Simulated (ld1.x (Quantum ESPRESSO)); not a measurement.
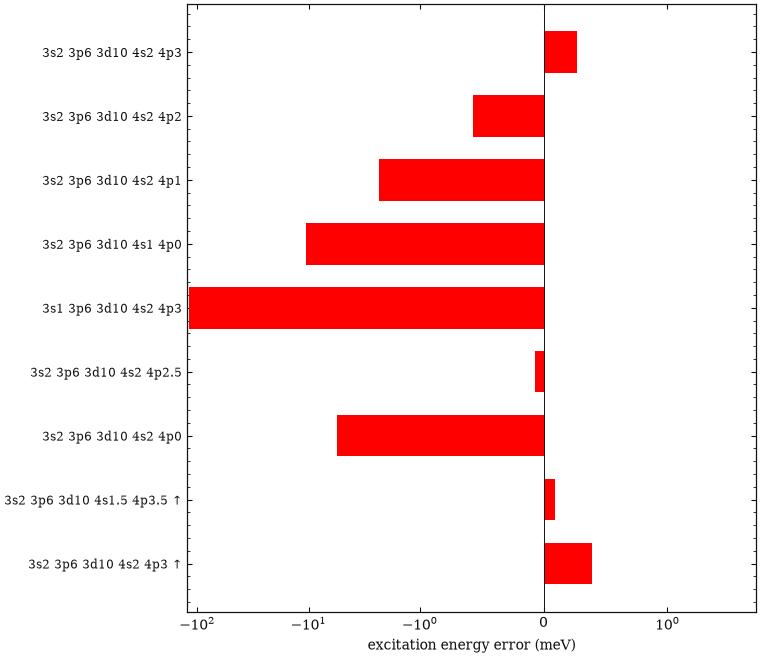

**Figure 1.** Errors, all-electron minus pseudo, of the energies of valence configurations relative to the unpolarised reference 3s2 3p6 3d10 4s1.5 4p3.5. An arrow marks spin-polarised runs filled by Hund’s rule.

- Worst configuration: 3s1 3p6 3d10 4s2 4p3 (charge +1): the error is -118 meV on an all-electron energy of +195.77 eV relative to the reference, or 0.06 %.
- Errors in meV: 3s2 3p6 3d10 4s2 4p3: +0.3; 3s2 3p6 3d10 4s2 4p2: -0.6; 3s2 3p6 3d10 4s2 4p1: -2.3; 3s2 3p6 3d10 4s1 4p0: -11; 3s1 3p6 3d10 4s2 4p3: -118; 3s2 3p6 3d10 4s2 4p2.5: -0.1; 3s2 3p6 3d10 4s2 4p0: -5.5; 3s2 3p6 3d10 4s1.5 4p3.5 ↑: +0.1; 3s2 3p6 3d10 4s2 4p3 ↑: +0.4.
- Configurations within 10 meV and within 50 meV: 7 and 8 of 9.

## As: pseudopotential generation (part 1 of 2)

- system: arsenic (As, Z = 33), core [Ne], reference valence 3s2 3p6 3d10 4s1.5 4p3.5, valence charge 23.
- method: PAW potential, LDA (PZ), scalar-relativistic, made with ld1.x (Quantum ESPRESSO) 7.5

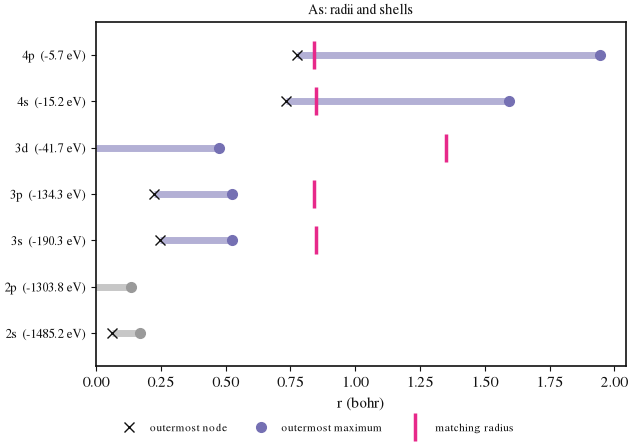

**Figure 2.** Outer shells of the all-electron reference atom: each bar runs from the outermost node (or the nucleus) to the outermost maximum of u(r); the tick is the radius chosen for the pseudo-wave. Shells without a tick have no pseudo-wave of their own. Levels, nodes and maxima are from ld1.x, scalar-relativistic.

- Radii against the shells: 3s: 0.85 bohr, outside the maximum; 3p: 0.84 bohr, outside the maximum; 3d: 1.35 bohr, outside the maximum; 4s: 0.85 bohr, between node and maximum; 4p: 0.84 bohr, between node and maximum.

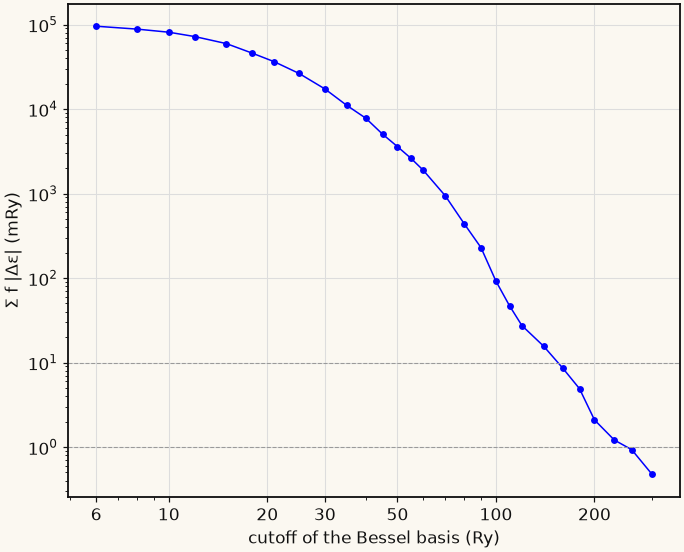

**Figure 3.** The pseudo-atom Hamiltonian at the reference potential is diagonalised in spherical Bessel functions (20 bohr box) up to the cutoff. Curve: occupation-weighted sum of the valence levels' distances from their values at 400 Ry.

- Cutoffs for 10 and 1 mRy in the occupation-weighted sum of levels: 160 Ry and 260 Ry, on the ladder of cutoffs that was run.
- Error at 45 Ry: about 5100 mRy.

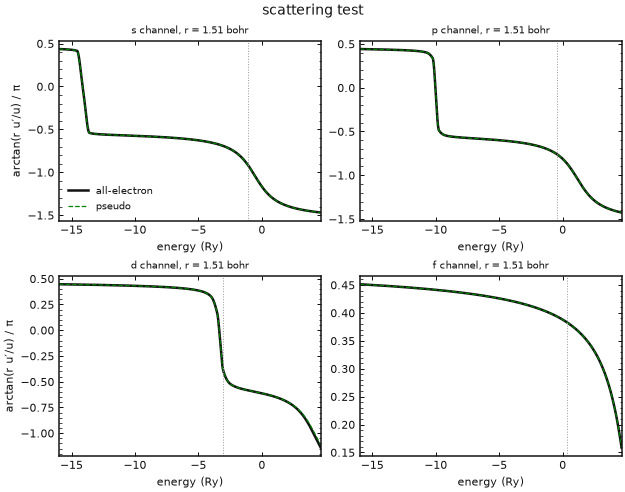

**Figure 4.** Unwrapped phase arctan(r u′/u) in units of π against energy, all-electron (solid) and pseudo (dashed); the pseudo phase is matched to the all-electron one at the reference energy. Here u = r R(r). A near-vertical step is a level narrower than the spacing of the points behind the curves. The dotted line marks the reference energy of the channel.

- Range over which the phases agree within 0.05 rad: s: over the whole range drawn; p: over the whole range drawn; d: up to about 3.6 Ry; f: over the whole range drawn.
- Ghost states: the plot shows none: the two phases stay within 0.09 rad of each other in all channels drawn. The separate test gives: no ghost state below the valence levels in the s, p, d, f channels.

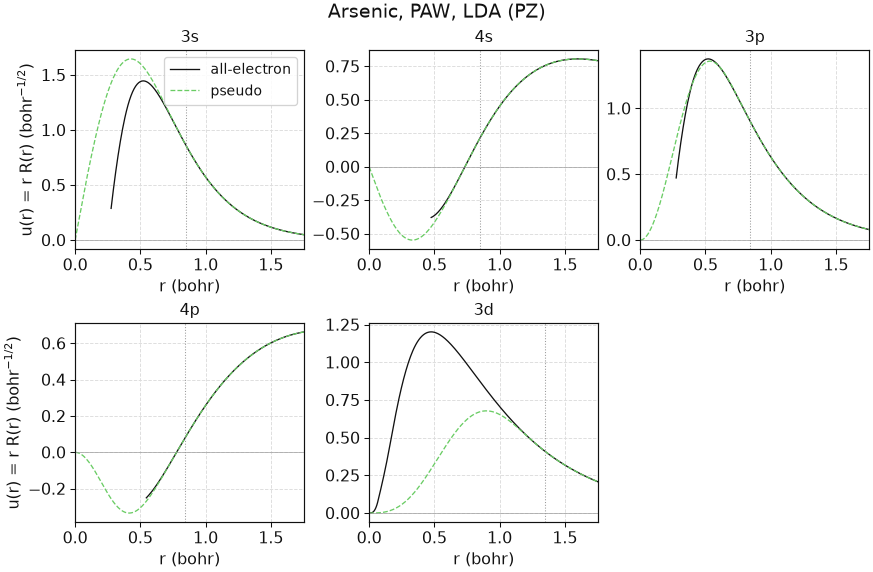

**Figure 5.** All-electron valence functions (solid) with their pseudo partners (dashed). Dotted lines mark the matching radii. The innermost oscillations of some all-electron curves aren't drawn. Pseudo-waves: 3s has no node; 4s has a node at about 0.7 bohr; 3p has no node; 4p has a node at about 0.8 bohr; 3d has no node. A node in 4s and 4p is allowed, since a lower shell of the same l is also in the valence.

These pictures come from the run below.

**The input**
```
 &input
   title='As', zed=33., rel=1, dft='PZ', iswitch=3,
   config='[Ar] 3d10 4s1.5 4p3.5 4f-2',
   nld=4, rlderiv=1.50, eminld=-16.0, emaxld=5.0, deld=0.04
 /
 &inputp
   pseudotype=3, lpaw=.true., tm=.true., lloc=-2, rcloc=1.00,
   nlcc=.true., new_core_ps=.true., rcore=0.85,
   which_augfun='GAUSS', rmatch_augfun=0.80,
   file_pseudopw='As.UPF', file_wfcaegen='ae.wfc', file_wfcncgen='nc.wfc', file_beta='beta', file_chi='chi', file_wfcusgen='us.wfc'
 /
8
3S  1  0   2.00   0.00  0.80  0.85  0.0
4S  2  0   1.50   0.00  0.80  0.85  0.0
3P  2  1   6.00   0.00  0.80  0.84  0.0
4P  3  1   3.50   0.00  0.80  0.84  0.0
3D  3  2  10.00   0.00  0.95  1.35  0.0
3D  3  2   0.00  -2.65  0.95  1.35  0.0
4F  4  3  -2.00   0.35  0.95  1.20  0.0
4F  4  3  -2.00   2.00  0.95  1.20  0.0
 &test
   configts(1)='3s2 3p6 3d10 4s1.5 4p3.5'
 /
```

**Input of the test run**
```
 &input
   title='As', zed=33., rel=1, dft='PZ', iswitch=2,
   config='[Ar] 3d10 4s1.5 4p3.5 4f-2'
 /
 &test
   file_pseudo='As.UPF', nconf=10,
   configts(1)='3s2 3p6 3d10 4s1.5 4p3.5',
   configts(2)='3s2 3p6 3d10 4s2 4p3',
   configts(3)='3s2 3p6 3d10 4s2 4p2',
   configts(4)='3s2 3p6 3d10 4s2 4p1',
   configts(5)='3s2 3p6 3d10 4s1 4p0',
   configts(6)='3s1 3p6 3d10 4s2 4p3',
   configts(7)='3s2 3p6 3d10 4s2 4p2.5',
   configts(8)='3s2 3p6 3d10 4s2 4p0',
   configts(9)='3s2 3p6 3d10 4s1.5 4p3.5', lsdts(9)=1,
   configts(10)='3s2 3p6 3d10 4s2 4p3', lsdts(10)=1
 /
```

Command:
```bash
ld1.x < As.in > As.out
```

**The program's output**
```
     Program LD1 v.7.5
     --------------------------- All-electron run ----------------------------

     As
     scalar relativistic calculation

     atomic number is 33.00
     dft =PZ   lsd =0 sic =0 latt =0  beta=0.20 tr2=1.0E-14
     Exchange-correlation= PZ
                           (   1   1   0   0   0   0   0)
     mesh =1209 r(mesh) =  99.83237 a.u. xmin = -7.00 dx = 0.01250
     1 Ry =  13.60569312 eV, c = 137.03599908

     n l     nl                  e(Ry)          e(Ha)          e(eV)
     1 0     1S 1( 2.00)      -859.9089      -429.9545    -11699.6567
     2 0     2S 1( 2.00)      -109.1588       -54.5794     -1485.1806
     2 1     2P 1( 6.00)       -95.8287       -47.9143     -1303.8155
     3 0     3S 1( 2.00)       -13.9904        -6.9952      -190.3491
     3 1     3P 1( 6.00)        -9.8680        -4.9340      -134.2608
     3 2     3D 1(10.00)        -3.0665        -1.5332       -41.7217
     4 0     4S 1( 1.50)        -1.1139        -0.5569       -15.1550
     4 1     4P 1( 3.50)        -0.4168        -0.2084        -5.6707

     final scf error:  9.1E-15 reached in  36 iterations

     Etot =   -4515.155284 Ry,   -2257.577642 Ha,  -61431.817203 eV

     Ekin =    4600.417264 Ry,    2300.208632 Ha,   62591.865530 eV
     Encl =  -10887.953996 Ry,   -5443.976998 Ha, -148138.160800 eV
     Eh   =    1933.325874 Ry,     966.662937 Ha,   26304.238543 eV
     Exc  =    -160.944426 Ry,     -80.472213 Ha,   -2189.760476 eV

     normalization and overlap integrals

     s(1S/1S) =  1.000000  <r> =   0.0456  <r2> =    0.0028  r(max) =   0.0299
     s(2S/2S) =  1.000000  <r> =   0.2031  <r2> =    0.0486  r(max) =   0.1701
     s(2P/2P) =  1.000000  <r> =   0.1774  <r2> =    0.0385  r(max) =   0.1358
     s(3S/3S) =  1.000000  <r> =   0.5995  <r2> =    0.4144  r(max) =   0.5239
     s(3P/3P) =  1.000000  <r> =   0.6179  <r2> =    0.4490  r(max) =   0.5239
     s(3D/3D) =  1.000000  <r> =   0.6781  <r2> =    0.5819  r(max) =   0.4740
     s(4S/4S) =  1.000000  <r> =   1.9189  <r2> =    4.2461  r(max) =   1.5936
     s(4P/4P) =  1.000000  <r> =   2.5078  <r2> =    7.4568  r(max) =   1.9464

     ------------------------ End of All-electron run ------------------------

     --------------------- Generating PAW atomic setup --------------------

      Generating local potential from pseudized AE potential:
      Matching radius rcloc =   1.0000
      Enforcing V''(0)=0 (lloc=-2)

      Local pseudo, rcloc= 1.003 Estimated cut-off energy=    31.04 Ry

      Computing core charge for nlcc:

       r > 0.85 : true rho core
      Core charge pseudized with two Bessel functions
      Integrated core pseudo-charge :   0.01
      Wfc-us  3S rcutus= 0.842  Estimated cut-off energy=    73.31 Ry
      Wfc-us  4S rcutus= 0.842  Estimated cut-off energy=   139.78 Ry
      Wfc-us  3P rcutus= 0.842  Estimated cut-off energy=   115.35 Ry
      Wfc-us  4P rcutus= 0.842  Estimated cut-off energy=   194.25 Ry
      Wfc-us  3D rcutus= 1.355  Estimated cut-off energy=    65.52 Ry
      Wfc-us  3D rcutus= 1.355  Estimated cut-off energy=    77.27 Ry
      Wfc-us  4F rcutus= 1.195  Estimated cut-off energy=    98.07 Ry
      Wfc-us  4F rcutus= 1.195  Estimated cut-off energy=    99.39 Ry

     Required augmentation: GAUSS   radius:    0.800000
     Message from routine us2paw:
     GAUSS augmentation functions are ususally harder than BESSEL; use BESSEL instead unless you have discontinuity in local potential

     Estimated PAW energy = -764.698791 Ryd

     The PAW screened D coefficients
    -1.01026    -0.08716     0.00000     0.00000     0.00000     0.00000
     0.00000     0.00000
    -0.08716    -0.12794     0.00000     0.00000     0.00000     0.00000
     0.00000     0.00000
     0.00000     0.00000    -9.93194    -2.24329     0.00000     0.00000
     0.00000     0.00000
     0.00000     0.00000    -2.24329    -0.65816     0.00000     0.00000
     0.00000     0.00000
     0.00000     0.00000     0.00000     0.00000    -3.90176    -2.00143
     0.00000     0.00000
     0.00000     0.00000     0.00000     0.00000    -2.00143    -1.02958
     0.00000     0.00000
     0.00000     0.00000     0.00000     0.00000     0.00000     0.00000
    -0.11188    -0.12287
     0.00000     0.00000     0.00000     0.00000     0.00000     0.00000
    -0.12287    -0.13303

     The PAW descreened D coefficients (US)
    -5.61841    -1.81830     0.00000     0.00000     0.00000     0.00000
     0.00000     0.00000
    -1.81830    -0.76132     0.00000     0.00000     0.00000     0.00000
     0.00000     0.00000
     0.00000     0.00000    -7.50225    -2.08699     0.00000     0.00000
     0.00000     0.00000
     0.00000     0.00000    -2.08699    -0.71265     0.00000     0.00000
     0.00000     0.00000
     0.00000     0.00000     0.00000     0.00000    14.59299     7.72631
     0.00000     0.00000
     0.00000     0.00000     0.00000     0.00000     7.72631     4.09393
     0.00000     0.00000
     0.00000     0.00000     0.00000     0.00000     0.00000     0.00000
    -0.19995    -0.19149
     0.00000     0.00000     0.00000     0.00000     0.00000     0.00000
    -0.19149    -0.17942

     ------------------- End of pseudopotential generation -------------------

     --------------------------- All-electron run ----------------------------

     As
     scalar relativistic calculation

     atomic number is 33.00
     dft = SLA  PZ   NOGX NOGC   lsd =0 sic =0 latt =0  beta=0.20 tr2=1.0E-14
     Exchange-correlation=  SLA  PZ   NOGX NOGC
                           (   1   1   0   0   0   0   0)
     mesh =1209 r(mesh) =  99.83237 a.u. xmin = -7.00 dx = 0.01250
     1 Ry =  13.60569312 eV, c = 137.03599908

     n l     nl                  e(Ry)          e(Ha)          e(eV)
     1 0     1S 1( 2.00)      -859.9089      -429.9545    -11699.6567
     2 0     2S 1( 2.00)      -109.1588       -54.5794     -1485.1806
     2 1     2P 1( 6.00)       -95.8287       -47.9143     -1303.8155
     3 0     3S 1( 2.00)       -13.9904        -6.9952      -190.3491
     3 1     3P 1( 6.00)        -9.8680        -4.9340      -134.2608
     3 2     3D 1(10.00)        -3.0665        -1.5332       -41.7217
     4 0     4S 1( 1.50)        -1.1139        -0.5569       -15.1550
     4 1     4P 1( 3.50)        -0.4168        -0.2084        -5.6707

     final scf error:  9.1E-15 reached in  36 iterations

     Etot =   -4515.155284 Ry,   -2257.577642 Ha,  -61431.817203 eV

     Ekin =    4600.417264 Ry,    2300.208632 Ha,   62591.865530 eV
     Encl =  -10887.953996 Ry,   -5443.976998 Ha, -148138.160800 eV
     Eh   =    1933.325874 Ry,     966.662937 Ha,   26304.238543 eV
     Exc  =    -160.944426 Ry,     -80.472213 Ha,   -2189.760476 eV

     normalization and overlap integrals

     s(1S/1S) =  1.000000  <r> =   0.0456  <r2> =    0.0028  r(max) =   0.0299
     s(2S/2S) =  1.000000  <r> =   0.2031  <r2> =    0.0486  r(max) =   0.1701
     s(2P/2P) =  1.000000  <r> =   0.1774  <r2> =    0.0385  r(max) =   0.1358
     s(3S/3S) =  1.000000  <r> =   0.5995  <r2> =    0.4144  r(max) =   0.5239
     s(3P/3P) =  1.000000  <r> =   0.6179  <r2> =    0.4490  r(max) =   0.5239
     s(3D/3D) =  1.000000  <r> =   0.6781  <r2> =    0.5819  r(max) =   0.4740
     s(4S/4S) =  1.000000  <r> =   1.9189  <r2> =    4.2461  r(max) =   1.5936
     s(4P/4P) =  1.000000  <r> =   2.5078  <r2> =    7.4568  r(max) =   1.9464

     ------------------------ End of All-electron run ------------------------

     Computing logarithmic derivative in   1.50646
     Computing logarithmic derivative in   1.50646
     Computing the partial wave expansion
     R is outside the sphere for l=    0 j= 0.00
     R is outside the sphere for l=    0 j= 0.00
     R is outside the sphere for l=    1 j= 0.00
     R is outside the sphere for l=    1 j= 0.00
     R is outside the sphere for l=    2 j= 0.00
     R is outside the sphere for l=    2 j= 0.00
     R is outside the sphere for l=    3 j= 0.00
     R is outside the sphere for l=    3 j= 0.00

     ---------------------- Testing the pseudopotential ----------------------

     As
     scalar relativistic calculation

     atomic number is 33.00   valence charge is 23.00
     dft = SLA  PZ   NOGX NOGC   lsd =0 sic =0 latt =0  beta=0.20 tr2=1.0E-14
     mesh =1209 r(mesh) =  99.83237 xmin = -7.00 dx = 0.01250

     n l     nl             e AE (Ry)        e PS (Ry)    De AE-PS (Ry)
     1 0     3S   1( 2.00)      -13.99040      -13.99004       -0.00036
     2 1     3P   1( 6.00)       -9.86799       -9.86766       -0.00032
     3 2     3D   1(10.00)       -3.06649       -3.06618       -0.00031
     2 0     4S   1( 1.50)       -1.11387       -1.11383       -0.00005
     3 1     4P   1( 3.50)       -0.41679       -0.41675       -0.00003

     eps = 7.7E-15  iter =  7

     Etot =   -4515.155284 Ry,   -2257.577642 Ha,  -61431.817203 eV
     Etotps =  -764.698637 Ry,    -382.349318 Ha,  -10404.254983 eV

     Ekin =     729.253161 Ry,     364.626581 Ha,    9921.994719 eV
     Encl =   -1892.295403 Ry,    -946.147702 Ha,  -25745.990557 eV
     Ehrt =     559.289107 Ry,     279.644554 Ha,    7609.515957 eV
     Ecxc =    -160.945501 Ry,     -80.472751 Ha,   -2189.775102 eV
     (Ecc =      -0.006175 Ry,      -0.003087 Ha,      -0.084015 eV)

     ---------------------- End of pseudopotential test ----------------------
```

**Output of the test run (extracts)**
```
     ---------------------- Testing the pseudopotential ----------------------

     As
     scalar relativistic calculation

     atomic number is 33.00   valence charge is 23.00
     dft =SLA  PZ   NOGX NOGC   lsd =0 sic =0 latt =0  beta=0.20 tr2=1.0E-14
     mesh =1209 r(mesh) =  99.83237 xmin = -7.00 dx = 0.01250

     n l     nl             e AE (Ry)        e PS (Ry)    De AE-PS (Ry)
     1 0     3S   1( 2.00)      -13.99040      -13.99004       -0.00036
     2 1     3P   1( 6.00)       -9.86799       -9.86766       -0.00032
     3 2     3D   1(10.00)       -3.06649       -3.06618       -0.00031
     2 0     4S   1( 1.50)       -1.11387       -1.11383       -0.00005
     3 1     4P   1( 3.50)       -0.41679       -0.41675       -0.00003

     eps = 7.5E-15  iter =  7

     Etot =   -4515.155287 Ry,   -2257.577643 Ha,  -61431.817232 eV
     Etotps =  -764.698637 Ry,    -382.349318 Ha,  -10404.254983 eV

     Ekin =     729.253161 Ry,     364.626581 Ha,    9921.994721 eV
     Encl =   -1892.295404 Ry,    -946.147702 Ha,  -25745.990558 eV
     Ehrt =     559.289107 Ry,     279.644554 Ha,    7609.515957 eV
     Ecxc =    -160.945501 Ry,     -80.472751 Ha,   -2189.775102 eV
     (Ecc =      -0.006175 Ry,      -0.003087 Ha,      -0.084015 eV)

     ---------------------- End of pseudopotential test ----------------------

     ---------------------- Testing the pseudopotential ----------------------

     As
     scalar relativistic calculation

     atomic number is 33.00   valence charge is 23.00
     dft =SLA  PZ   NOGX NOGC   lsd =0 sic =0 latt =0  beta=0.20 tr2=1.0E-14
     mesh =1209 r(mesh) =  99.83237 xmin = -7.00 dx = 0.01250

     n l     nl             e AE (Ry)        e PS (Ry)    De AE-PS (Ry)
     1 0     3S   1( 2.00)      -13.92781      -13.92754       -0.00027
     2 1     3P   1( 6.00)       -9.80568       -9.80544       -0.00024
     3 2     3D   1(10.00)       -3.00561       -3.00541       -0.00020
     2 0     4S   1( 2.00)       -1.08063       -1.08058       -0.00005
     3 1     4P   1( 3.00)       -0.39303       -0.39300       -0.00003

     eps = 2.2E-15  iter =  8

     Etot =   -4515.501452 Ry,   -2257.750726 Ha,  -61436.527055 eV
     Etotps =  -765.044822 Ry,    -382.522411 Ha,  -10408.965073 eV
     dEtot_ae =      -0.346166 Ry
     dEtot_ps =      -0.346185 Ry,   Delta E=       0.000020 Ry

     Ekin =     729.607526 Ry,     364.803763 Ha,    9926.816093 eV
     Encl =   -1894.195093 Ry,    -947.097547 Ha,  -25771.837155 eV
     Ehrt =     560.549009 Ry,     280.274504 Ha,    7626.657793 eV
     Ecxc =    -161.006263 Ry,     -80.503131 Ha,   -2190.601804 eV
     (Ecc =      -0.006175 Ry,      -0.003087 Ha,      -0.084015 eV)

     ---------------------- End of pseudopotential test ----------------------
```

(Continued in part 2.) Outcome of the run: generated.

The run behind this took 2.5 s of wall time on one thread (processor not recorded).
